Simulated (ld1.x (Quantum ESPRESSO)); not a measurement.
**An ultrasoft potential for Br, from input to tests**

Do these settings give a usable potential? It is generated, then checked for transferability, scattering, ghosts and hardness.

The numbers are computed with ld1.x (Quantum ESPRESSO) 7.5 (LDA (PZ), scalar-relativistic, spin-unpolarised reference atom).

## Step 1: Starting point

The settings as typed:

```json
{
 "element": "bromine (Br, Z = 35)",
 "type": "ultrasoft",
 "frozen core": "[Ar]",
 "valence charge": "17",
 "reference configuration": "3d10 4s2 4p5",
 "partial waves": "4s (bound): rcut 1.05, rcutus 1.30 bohr; 4s channel at 0.7 Ry: rcut 1.05, rcutus 1.30 bohr; 4p (bound): rcut 1.05, rcutus 1.25 bohr; 4p channel at 3.25 Ry: rcut 1.05, rcutus 1.25 bohr; 3d (bound): rcut 0.50, rcutus 0.55 bohr; 3d channel at -3.3 Ry: rcut 0.50, rcutus 0.55 bohr",
 "local potential": "all-electron potential smoothed inside 0.45 bohr (lloc = -1)",
 "core correction": "a·sin(br)/r model core, default radius (core density twice the valence density)",
 "augmentation charge": "built from norm-conserving waves at rcut, not smoothed further"
}
```

## Step 2: The generation run

Input file Br.in:

```
 &input
   title='Br', zed=35., rel=1, dft='PZ', iswitch=3,
   config='[Ar] 3d10 4s2 4p5',
   nld=3, rlderiv=1.40, eminld=-7.0, emaxld=5.0, deld=0.02
 /
 &inputp
   pseudotype=3, tm=.true., lloc=-1, rcloc=0.45,
   nlcc=.true.,
   file_pseudopw='Br.UPF', file_wfcaegen='ae.wfc', file_wfcncgen='nc.wfc', file_beta='beta', file_chi='chi', file_wfcusgen='us.wfc'
 /
6
4S  1  0   2.00   0.00  1.05  1.30  0.0
4S  1  0   0.00   0.70  1.05  1.30  0.0
4P  2  1   5.00   0.00  1.05  1.25  0.0
4P  2  1   0.00   3.25  1.05  1.25  0.0
3D  3  2  10.00   0.00  0.50  0.55  0.0
3D  3  2   0.00  -3.30  0.50  0.55  0.0
 &test
   configts(1)='3d10 4s2 4p5'
 /
```

Launch:

```sh
$ ld1.x < Br.in > Br.out
```

The output, Br.out (without the banner and most projector matrices):

```text
     Program LD1 v.7.5
     --------------------------- All-electron run ----------------------------

     Br
     scalar relativistic calculation

     atomic number is 35.00
     dft =PZ   lsd =0 sic =0 latt =0  beta=0.20 tr2=1.0E-14
     Exchange-correlation= PZ
                           (   1   1   0   0   0   0   0)
     mesh =1213 r(mesh) =  98.95369 a.u. xmin = -7.00 dx = 0.01250
     1 Ry =  13.60569312 eV, c = 137.03599908

     n l     nl                  e(Ry)          e(Ha)          e(eV)
     1 0     1S 1( 2.00)      -977.2341      -488.6170    -13295.9467
     2 0     2S 1( 2.00)      -127.1934       -63.5967     -1730.5538
     2 1     2P 1( 6.00)      -112.2959       -56.1479     -1527.8629
     3 0     3S 1( 2.00)       -17.4337        -8.7168      -237.1972
     3 1     3P 1( 6.00)       -12.7307        -6.3654      -173.2106
     3 2     3D 1(10.00)        -4.9245        -2.4622       -67.0010
     4 0     4S 1( 2.00)        -1.4936        -0.7468       -20.3216
     4 1     4P 1( 5.00)        -0.5885        -0.2943        -8.0071

     final scf error:  6.0E-15 reached in  28 iterations

     Etot =   -5206.226989 Ry,   -2603.113494 Ha,  -70834.326738 eV

     Ekin =    5317.054446 Ry,    2658.527223 Ha,   72342.211109 eV
     Encl =  -12560.638682 Ry,   -6280.319341 Ha, -170896.195341 eV
     Eh   =    2214.838554 Ry,    1107.419277 Ha,   30134.413688 eV
     Exc  =    -177.481307 Ry,     -88.740653 Ha,   -2414.756194 eV

     normalization and overlap integrals

     s(1S/1S) =  1.000000  <r> =   0.0428  <r2> =    0.0025  r(max) =   0.0279
     s(2S/2S) =  1.000000  <r> =   0.1898  <r2> =    0.0425  r(max) =   0.1604
     s(2P/2P) =  1.000000  <r> =   0.1656  <r2> =    0.0336  r(max) =   0.1280
     s(3S/3S) =  1.000000  <r> =   0.5526  <r2> =    0.3514  r(max) =   0.4817
     s(3P/3P) =  1.000000  <r> =   0.5649  <r2> =    0.3741  r(max) =   0.4817
     s(3D/3D) =  1.000000  <r> =   0.5909  <r2> =    0.4336  r(max) =   0.4305
     s(4S/4S) =  1.000000  <r> =   1.6700  <r2> =    3.2062  r(max) =   1.4115
     s(4P/4P) =  1.000000  <r> =   2.1030  <r2> =    5.2253  r(max) =   1.6606

     ------------------------ End of All-electron run ------------------------

     --------------------- Generating US pseudopotential ---------------------

      Generating local potential from pseudized AE potential:
      Matching radius rcloc =   0.4500

      Local pseudo, rcloc= 0.447 Estimated cut-off energy=   120.59 Ry

      Computing core charge for nlcc:

       r > 0.25 : true rho core
       r < 0.25 : rho core = a sin(br)/r    a= 125.35  b=   9.83

      Integrated core pseudo-charge :  12.01

      Wfc   4S  rcut= 1.046  Using Troullier-Martins method
      Wfc-us  4S rcutus= 1.310  Estimated cut-off energy=    25.08 Ry

      Wfc   4S  rcut= 1.046  Using Troullier-Martins method
      Wfc-us  4S rcutus= 1.310  Estimated cut-off energy=    28.07 Ry

      Wfc   4P  rcut= 1.046  Using Troullier-Martins method
      Wfc-us  4P rcutus= 1.246  Estimated cut-off energy=    45.07 Ry

      Wfc   4P  rcut= 1.046  Using Troullier-Martins method
      Wfc-us  4P rcutus= 1.246  Estimated cut-off energy=    49.92 Ry

      Wfc   3D  rcut= 0.494  Using Troullier-Martins method
      Wfc-us  3D rcutus= 0.546  Estimated cut-off energy=   378.99 Ry

      Wfc   3D  rcut= 0.494  Using Troullier-Martins method
      Wfc-us  3D rcutus= 0.546  Estimated cut-off energy=   383.78 Ry

     ------------------- End of pseudopotential generation -------------------

     [... the all-electron block is printed once more ...]


     Computing logarithmic derivative in   1.40273
     Computing logarithmic derivative in   1.40273
     Computing the partial wave expansion
     R is outside the sphere for l=    0 j= 0.00
     R is outside the sphere for l=    0 j= 0.00
     R is outside the sphere for l=    1 j= 0.00
     R is outside the sphere for l=    1 j= 0.00
     R is outside the sphere for l=    2 j= 0.00
     R is outside the sphere for l=    2 j= 0.00

     ---------------------- Testing the pseudopotential ----------------------

     Br
     scalar relativistic calculation

     atomic number is 35.00   valence charge is 17.00
     dft =PZ   lsd =0 sic =0 latt =0  beta=0.20 tr2=1.0E-14
     mesh =1213 r(mesh) =  98.95369 xmin = -7.00 dx = 0.01250

     n l     nl             e AE (Ry)        e PS (Ry)    De AE-PS (Ry)
     3 2     3D   1(10.00)       -4.92448       -4.92454        0.00006
     1 0     4S   1( 2.00)       -1.49361       -1.49362        0.00001
     2 1     4P   1( 5.00)       -0.58851       -0.58851       -0.00000

     eps = 2.1E-16  iter =  6

     Etot =   -5206.226989 Ry,   -2603.113494 Ha,  -70834.326738 eV
     Etotps =  -353.626439 Ry,    -176.813219 Ha,   -4811.332805 eV

     Ekin =     328.363596 Ry,     164.181798 Ha,    4467.614315 eV
     Encl =    -927.537791 Ry,    -463.768895 Ha,  -12619.794539 eV
     Ehrt =     262.040171 Ry,     131.020086 Ha,    3565.238155 eV
     Ecxc =     -86.446059 Ry,     -43.223029 Ha,   -1176.158547 eV
     (Ecc =     -41.744947 Ry,     -20.872474 Ha,    -567.968941 eV)
     Epseu=      69.953644 Ry,      34.976822 Ha,     951.767810 eV

     ---------------------- End of pseudopotential test ----------------------
```

Run time: 2 s. Hardware: 1 thread, shared host. (Generation and the later configuration tests together.)

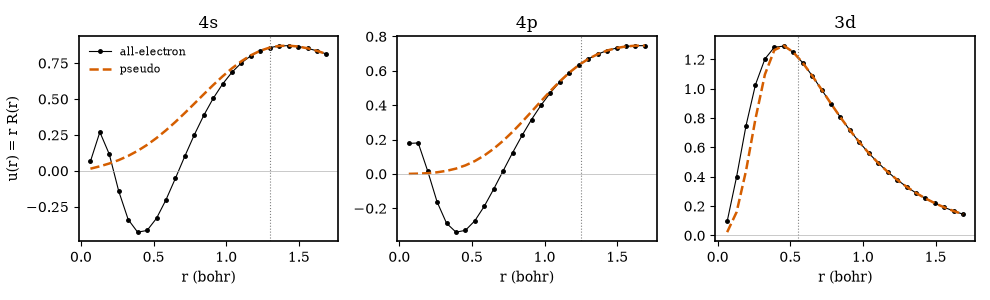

All-electron and pseudo partial waves (4s, 4p, 3d), with the matching radii dotted. The curves join 26 sampled radii, too few to resolve the innermost nodes.

## Step 3: Testing the new file in other configurations

Input file Br.test.in:

```
 &input
   title='Br', zed=35., rel=1, dft='PZ', iswitch=2,
   config='[Ar] 3d10 4s2 4p5'
 /
 &test
   file_pseudo='Br.UPF', nconf=10,
   configts(1)='3d10 4s2 4p5',
   configts(2)='3d10 4s2 4p4',
   configts(3)='3d10 4s2 4p3',
   configts(4)='3d10 4s2 4p2',
   configts(5)='3d10 4s2 4p4.5',
   configts(6)='3d10 4s2 4p1',
   configts(7)='3d9 4s2 4p5',
   configts(8)='3d10 4s1 4p5',
   configts(9)='3d10 4s2 4p5', lsdts(9)=1,
   configts(10)='3d10 4s2 4p4', lsdts(10)=1
 /
```

Launch:

```sh
$ ld1.x < Br.test.in > Br.test.out
```

Br.test.out, the pseudopotential blocks:

```text
     ---------------------- Testing the pseudopotential ----------------------

     Br
     scalar relativistic calculation

     atomic number is 35.00   valence charge is 17.00
     dft =PZ   lsd =0 sic =0 latt =0  beta=0.20 tr2=1.0E-14
     mesh =1213 r(mesh) =  98.95369 xmin = -7.00 dx = 0.01250

     n l     nl             e AE (Ry)        e PS (Ry)    De AE-PS (Ry)
     3 2     3D   1(10.00)       -4.92448       -4.92454        0.00006
     1 0     4S   1( 2.00)       -1.49361       -1.49362        0.00001
     2 1     4P   1( 5.00)       -0.58851       -0.58851       -0.00000

     eps = 2.0E-16  iter =  6

     Etot =   -5206.226989 Ry,   -2603.113494 Ha,  -70834.326738 eV
     Etotps =  -353.626439 Ry,    -176.813219 Ha,   -4811.332805 eV

     Ekin =     328.363596 Ry,     164.181798 Ha,    4467.614315 eV
     Encl =    -927.537791 Ry,    -463.768895 Ha,  -12619.794539 eV
     Ehrt =     262.040171 Ry,     131.020086 Ha,    3565.238155 eV
     Ecxc =     -86.446059 Ry,     -43.223029 Ha,   -1176.158547 eV
     (Ecc =     -41.744947 Ry,     -20.872474 Ha,    -567.968941 eV)
     Epseu=      69.953644 Ry,      34.976822 Ha,     951.767810 eV

     ---------------------- End of pseudopotential test ----------------------

     ---------------------- Testing the pseudopotential ----------------------

     Br
     [...]
     n l     nl             e AE (Ry)        e PS (Ry)    De AE-PS (Ry)
     3 2     3D   1(10.00)       -5.74765       -5.74926        0.00160
     1 0     4S   1( 2.00)       -2.24847       -2.24854        0.00007
     2 1     4P   1( 4.00)       -1.29619       -1.29623        0.00004

     eps = 7.6E-16  iter =  9

     Etot =   -5205.292947 Ry,   -2602.646473 Ha,  -70821.618450 eV
     Etotps =  -352.692214 Ry,    -176.346107 Ha,   -4798.622030 eV
     dEtot_ae =       0.934042 Ry
     dEtot_ps =       0.934225 Ry,   Delta E=      -0.000183 Ry

     [...]
     ---------------------- End of pseudopotential test ----------------------

     ---------------------- Testing the pseudopotential ----------------------

     Br
     [...]
     n l     nl             e AE (Ry)        e PS (Ry)    De AE-PS (Ry)
     3 2     3D   1(10.00)       -6.69400       -6.69769        0.00369
     1 0     4S   1( 2.00)       -3.09196       -3.09215        0.00019
     2 1     4P   1( 3.00)       -2.08969       -2.08982        0.00013

     eps = 6.5E-15  iter =  9

     Etot =   -5203.606627 Ry,   -2601.803313 Ha,  -70798.674895 eV
     Etotps =  -351.005519 Ry,    -175.502759 Ha,   -4775.673373 eV
     dEtot_ae =       2.620362 Ry
     dEtot_ps =       2.620920 Ry,   Delta E=      -0.000558 Ry

     [...]
     ---------------------- End of pseudopotential test ----------------------

     ---------------------- Testing the pseudopotential ----------------------

     Br
     [...]
     n l     nl             e AE (Ry)        e PS (Ry)    De AE-PS (Ry)
     3 2     3D   1(10.00)       -7.74383       -7.74989        0.00606  !
     1 0     4S   1( 2.00)       -4.00545       -4.00581        0.00035
     2 1     4P   1( 2.00)       -2.95199       -2.95223        0.00024

     eps = 1.6E-15  iter = 10

     Etot =   -5201.091420 Ry,   -2600.545710 Ha,  -70764.453772 eV
     Etotps =  -348.489704 Ry,    -174.244852 Ha,   -4741.443976 eV
     dEtot_ae =       5.135568 Ry
     dEtot_ps =       5.136734 Ry,   Delta E=      -0.001166 Ry

     [...]
     ---------------------- End of pseudopotential test ----------------------

     ---------------------- Testing the pseudopotential ----------------------

     Br
     [...]
     n l     nl             e AE (Ry)        e PS (Ry)    De AE-PS (Ry)
     3 2     3D   1(10.00)       -5.31894       -5.31969        0.00075
     1 0     4S   1( 2.00)       -1.85832       -1.85836        0.00004
     2 1     4P   1( 4.50)       -0.93016       -0.93018        0.00001

     eps = 3.5E-16  iter =  8

     Etot =   -5205.848489 Ry,   -2602.924244 Ha,  -70829.176979 eV
     Etotps =  -353.247867 Ry,    -176.623934 Ha,   -4806.182075 eV
     dEtot_ae =       0.378500 Ry
     dEtot_ps =       0.378572 Ry,   Delta E=      -0.000071 Ry

     [...]
     ---------------------- End of pseudopotential test ----------------------

     ---------------------- Testing the pseudopotential ----------------------

     Br
     [...]
     n l     nl             e AE (Ry)        e PS (Ry)    De AE-PS (Ry)
     3 2     3D   1(10.00)       -8.88470       -8.89312        0.00841  !
     1 0     4S   1( 2.00)       -4.97632       -4.97687        0.00054
     2 1     4P   1( 1.00)       -3.87099       -3.87131        0.00031

     eps = 2.3E-15  iter = 10

     Etot =   -5197.684761 Ry,   -2598.842381 Ha,  -70718.103813 eV
     Etotps =  -345.082202 Ry,    -172.541101 Ha,   -4695.082541 eV
     dEtot_ae =       8.542227 Ry
     dEtot_ps =       8.544237 Ry,   Delta E=      -0.002009 Ry

     [...]
     ---------------------- End of pseudopotential test ----------------------

     ---------------------- Testing the pseudopotential ----------------------

     Br
     [...]
     n l     nl             e AE (Ry)        e PS (Ry)    De AE-PS (Ry)
     3 2     3D   1( 9.00)       -6.69407       -6.79938        0.10531  !
     1 0     4S   1( 2.00)       -2.44625       -2.44786        0.00162
     2 1     4P   1( 5.00)       -1.42985       -1.43154        0.00169

     eps = 7.0E-15  iter = 12

     Etot =   -5200.439747 Ry,   -2600.219874 Ha,  -70755.587305 eV
     Etotps =  -347.788286 Ry,    -173.894143 Ha,   -4731.900692 eV
     dEtot_ae =       5.787242 Ry
     dEtot_ps =       5.838153 Ry,   Delta E=      -0.050911 Ry

     [...]
     ---------------------- End of pseudopotential test ----------------------

     ---------------------- Testing the pseudopotential ----------------------

     Br
     [...]
     n l     nl             e AE (Ry)        e PS (Ry)    De AE-PS (Ry)
     3 2     3D   1(10.00)       -5.86093       -5.86069       -0.00024
     1 0     4S   1( 1.00)       -2.30897       -2.30918        0.00021
     2 1     4P   1( 5.00)       -1.34399       -1.34406        0.00007

     eps = 5.1E-15  iter = 11

     Etot =   -5204.334312 Ry,   -2602.167156 Ha,  -70808.575561 eV
     Etotps =  -351.733449 Ry,    -175.866725 Ha,   -4785.577372 eV
     dEtot_ae =       1.892677 Ry
     dEtot_ps =       1.892989 Ry,   Delta E=      -0.000313 Ry

     [...]
     ---------------------- End of pseudopotential test ----------------------

     ---------------------- Testing the pseudopotential ----------------------

     Br
     [...]
     n l     nl             e AE (Ry)        e PS (Ry)    De AE-PS (Ry)
     3 2     3D   1( 5.00)       -4.92715       -4.92722        0.00006
     1 0     4S   1( 1.00)       -1.51583       -1.51579       -0.00005
     2 1     4P   1( 3.00)       -0.60906       -0.60902       -0.00004
     3 2     3D   2( 5.00)       -4.91822       -4.91824        0.00002
     1 0     4S   2( 1.00)       -1.46743       -1.46752        0.00009
     2 1     4P   2( 2.00)       -0.56451       -0.56455        0.00004

     eps = 3.0E-15  iter =  8

     Etot =   -5206.238111 Ry,   -2603.119055 Ha,  -70834.478057 eV
     Etotps =  -353.637544 Ry,    -176.818772 Ha,   -4811.483898 eV
     dEtot_ae =      -0.011122 Ry
     dEtot_ps =      -0.011105 Ry,   Delta E=      -0.000017 Ry

     [...]
     ---------------------- End of pseudopotential test ----------------------

     ---------------------- Testing the pseudopotential ----------------------

     Br
     [...]
     n l     nl             e AE (Ry)        e PS (Ry)    De AE-PS (Ry)
     3 2     3D   1( 5.00)       -5.75069       -5.75226        0.00156
     1 0     4S   1( 1.00)       -2.29507       -2.29502       -0.00005
     2 1     4P   1( 3.00)       -1.34073       -1.34070       -0.00004
     3 2     3D   2( 5.00)       -5.73052       -5.73202        0.00150
     1 0     4S   2( 1.00)       -2.18443       -2.18470        0.00027
     2 1     4P   2( 1.00)       -1.23542       -1.23558        0.00017

     eps = 2.2E-15  iter = 11

     Etot =   -5205.345138 Ry,   -2602.672569 Ha,  -70822.328554 eV
     Etotps =  -352.744316 Ry,    -176.372158 Ha,   -4799.330916 eV
     dEtot_ae =       0.881850 Ry
     dEtot_ps =       0.882123 Ry,   Delta E=      -0.000272 Ry

     [...]
     ---------------------- End of pseudopotential test ----------------------
```

Energies count from the reference configuration 3d10 4s2 4p5; the error is all-electron less pseudo. Spin-polarised rows fill open shells by Hund's rule and count from the unpolarised reference.

```csv
valence configuration,charge,ΔE all-electron (eV),error AE − PS (meV)
3d10 4s2 4p4,+1,12.708,-2.5
3d10 4s2 4p3,+2,35.652,-7.6
3d10 4s2 4p2,+3,69.873,-16
3d10 4s2 4p4.5,+0.5,5.150,-1.0
3d10 4s2 4p1,+4,116.223,-27
3d9 4s2 4p5,+1,78.739,-693
3d10 4s1 4p5,+1,25.751,-4.3
3d10 4s2 4p5 (spin-polarised),0,-0.151,-0.2
3d10 4s2 4p4 (spin-polarised),+1,11.998,-3.7
```

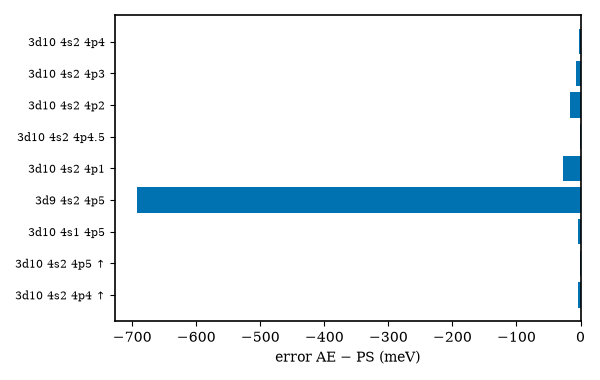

Error of the potential in each test configuration; ↑ marks spin-polarised tests.

## Step 4: Scattering by logarithmic derivatives

Taken from the files of the generation run. The phase is arctan(r·u′/u) with u = r·R, unwrapped, with energies in Ry. A pole is an energy at which the radial function vanishes at the test radius. The pseudo phase is shifted by a multiple of π to meet the all-electron one at the reference energy. Levels narrower than the energy grid can be missing from the poles. The last column is the largest difference on the grid between −1 and +1 Ry.

| channel | radius (bohr) | reference (Ry) | poles AE | poles PS | window around the reference with phases within 0.05 rad (Ry) | largest difference near zero (rad) |
| --- | --- | --- | --- | --- | --- | --- |
| s | 1.40 | -1.49 | none | 4.15 | below 4.0 | 0.000 |
| p | 1.40 | -0.59 | none | none | the whole range | 0.001 |
| d | 1.40 | -4.92 | -4.58 | -4.58 | the whole range | 0.001 |

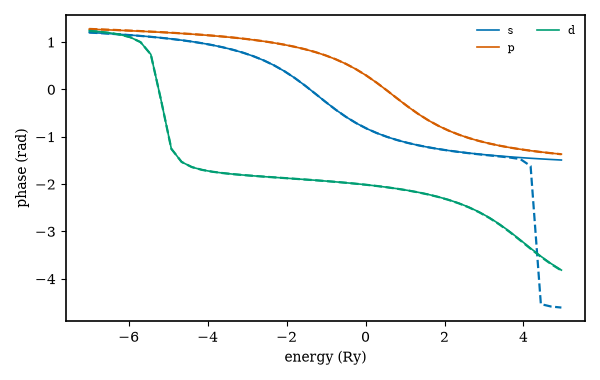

Phases by channel: all-electron solid, pseudo dashed.

## Step 5: Cutoff and ghost test in a Bessel basis

A separate test, outside the generator: the pseudo-atom's Hamiltonian at the reference potential is diagonalised in spherical Bessel functions j_l(qr) that vanish at 20 bohr, with q² up to the cutoff.

All-electron valence levels (Ry): 4s -1.4936, 4p -0.5885, 3d -4.9245. The lowest levels of each channel (Ry) by cutoff; the last column sums, over occupied levels, occupation times the distance from the level at 400 Ry. A positive value at high cutoff is not a bound level.

| cutoff (Ry) | s #1 | s #2 | p #1 | p #2 | d #1 | f #1 | Σ f·Δε (mRy) |
| --- | --- | --- | --- | --- | --- | --- | --- |
| 8 | -1.8772 | -0.1003 | -0.6009 | 0.0334 | 0.0708 | 0.1183 | 50754.5 |
| 18 | -9.9607 | -1.4751 | -0.6093 | 0.0331 | 0.0596 | 0.1183 | 49954.2 |
| 35 | -23.4094 | -1.4927 | -3.2699 | -0.5867 | -0.1588 | 0.1183 | 47640.9 |
| 55 | -35.7394 | -1.4935 | -6.5536 | -0.5883 | -0.6154 | 0.1183 | 43065.0 |
| 90 | -49.9772 | -1.4936 | -8.2630 | -0.5885 | -1.6090 | 0.1183 | 33127.9 |
| 140 | -57.6582 | -1.4936 | -9.2567 | -0.5885 | -3.3010 | 0.1183 | 16207.6 |
| 230 | -62.4181 | -1.4936 | -9.8684 | -0.5885 | -4.7124 | 0.1183 | 2093.6 |
| 400 | -63.5437 | -1.4937 | -10.0526 | -0.5885 | -4.9217 | 0.1183 | 0.0 |

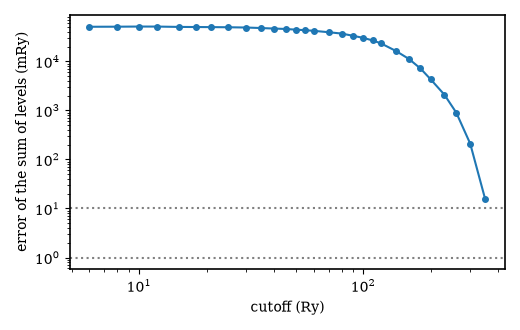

Occupation-weighted error of the valence levels against the cutoff; the dotted lines mark 10 and 1 mRy.

The sum stays within 10 mRy only somewhere over 300 Ry and within 1 mRy only somewhere over 300 Ry. The sum leaves out empty levels, which can need more. Ghost test: ghost states, bound below the all-electron valence or empty levels of the same l: s at -864.6 eV, p at -136.8 eV.

## Step 6: Summary of results

| quantity | value |
| --- | --- |
| cutoffs for 10 and 1 mRy, occupied levels | over 300 Ry and over 300 Ry |
| bound ghosts | s at -864.56 eV, p at -136.77 eV |
| largest test error (AE − PS), unpolarised tests | -693 meV, for 3d9 4s2 4p5 |
| largest phase difference near zero energy, channels read | 0.001 rad |
| lowest eigenvalue of the overlap (Bessel basis) | 0.519 (s) |

A bound ghost (s, p) makes it unfit for use: electrons can fall into a state that the atom doesn't have. By total energies transferability is poor: the largest error is 693 meV on 78.7 eV, for 3d9 4s2 4p5. That test lies far up in energy; among those under 40 eV, nearer to bonding, the largest error is 7.6 meV. The potential is very hard: the looser tolerance needs over 300 Ry. The slowest occupied level is 3d: taken alone it needs over 300 Ry to come within 1 mRy, against 40 Ry for 4p. Near zero energy the phases of the channels with partial waves agree within 0.001 rad. All of this concerns the isolated atom, not yet a solid.
